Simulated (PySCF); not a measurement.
C7H9NOSi

Input

```
{"job": {"kind": "nmr", "xc": "PBE0", "basis": "pcSseg-1"}, "charge": 0, "multiplicity": 1}
C     -3.681398     1.571130     0.208821
C     -2.828136     0.406111     0.165496
C     -2.125940    -0.573430     0.130863
Si    -0.991770    -2.028333     0.082020
O      0.488061    -1.572465    -0.465419
C      1.378429    -0.666736    -0.004933
C      1.200169    -0.173063     1.314142
N      1.043886     0.208842     2.384496
C      2.402564    -0.252925    -0.763877
C      3.428834     0.736451    -0.338477
H     -4.068452     1.787456    -0.786970
H     -4.518572     1.392659     0.883333
H     -3.116402     2.432331     0.565523
H     -0.894266    -2.596879     1.427680
H     -1.307507    -2.970087    -0.981971
H      2.491487    -0.660888    -1.761196
H      3.414710     1.596070    -1.008943
H      3.250804     1.078528     0.677988
H      4.423697     0.294478    -0.396152
```

Launched as:

```sh
OMP_NUM_THREADS=1 python probes_run.py task.json out
```

Geometry: GFN2-xTB.

These are results of PBE0/pcSseg-1, SCF density, gas phase, non-relativistic in PySCF 2.14.0, not measurements.

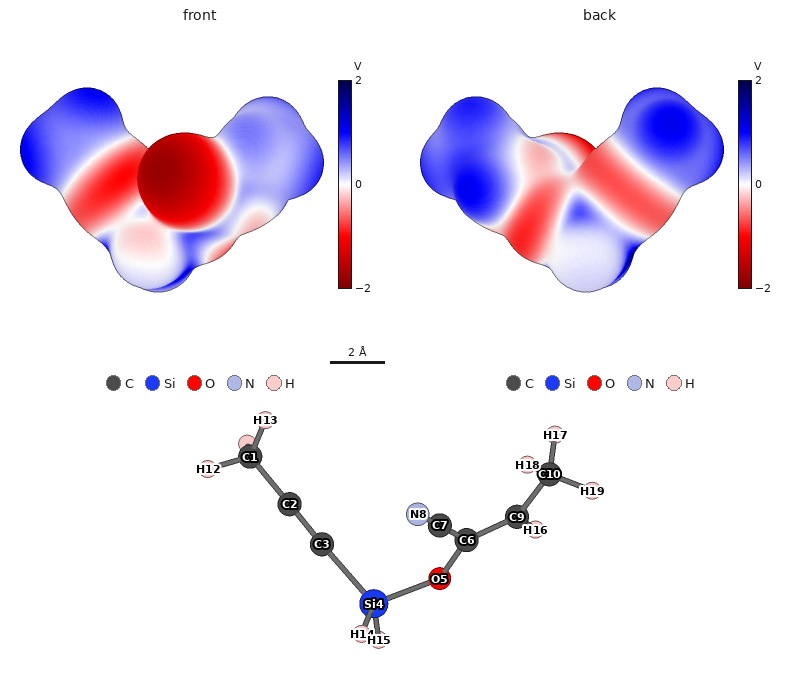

Figure 1. The molecular electrostatic potential painted on the density surface at 0.002 e/bohr³, seen from the front and from behind; red is negative and blue positive. The bare structure is drawn below in the same view.

**Where is the surface potential most negative and most positive?**

The most negative region (about −1.8 V, or −42 kcal/mol for a unit charge) lies over N8, the most positive (about +1.4 V, or +32 kcal/mol for a unit charge) over Si4. N8 is a likely acceptor of a hydrogen bond.

**What dipole moment does the calculation give?**

Its dipole moment is 2.75 D.

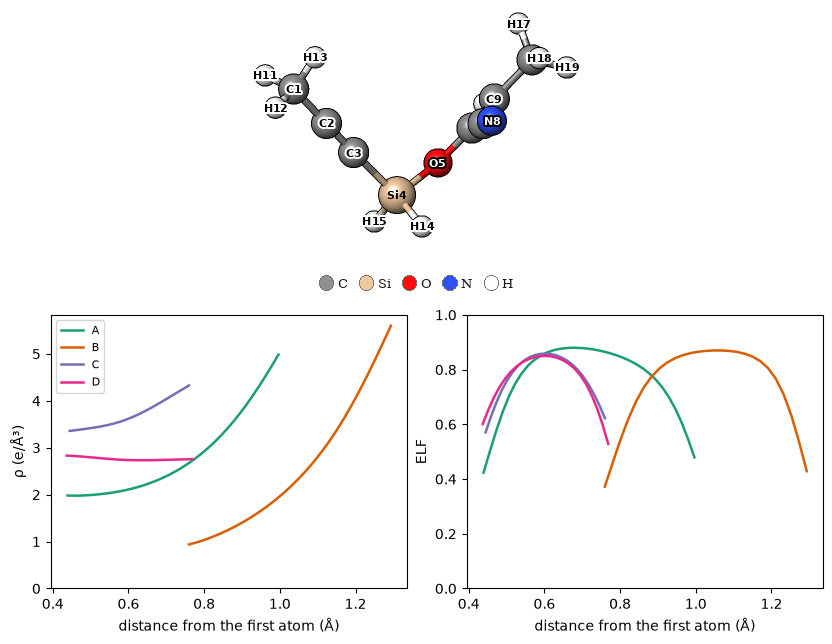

Figure 2. Electron density and electron localisation function along straight lines between neighbouring atoms. The curves leave out the atomic cores. The structure is drawn too.

**Which curve belongs to which contact (C–C, C–N, C–O and Si–O)? The first atom named is at distance zero.**

Curve A: C–O (1.35 Å): ρ is about 2.3 e/Å³ halfway, with its minimum of 2 e/Å³ about 0.5 Å from C; the ELF peaks at about 0.90 between the atoms; a polar covalent bond. Curve B: Si–O (1.64 Å): ρ at the midpoint is about 1.1 e/Å³; the ELF peaks at about 0.85 between the atoms: a polar covalent bond. Curve C: C–N (1.15 Å): ρ is about 3.5 e/Å³ halfway; the ELF peaks at about 0.85 between the atoms; a multiple bond. Curve D: C–C (1.21 Å): ρ at the midpoint is about 2.7 e/Å³; the ELF peaks at about 0.85 between the atoms: a short, multiple covalent bond.

Timing: the PBE0/pcSseg-1 NMR shielding run behind this (19 atoms in its input) took 81 s of wall time on one thread of Arm Neoverse V1, with a peak memory of 1 GiB. The host was shared, so the time is rough.
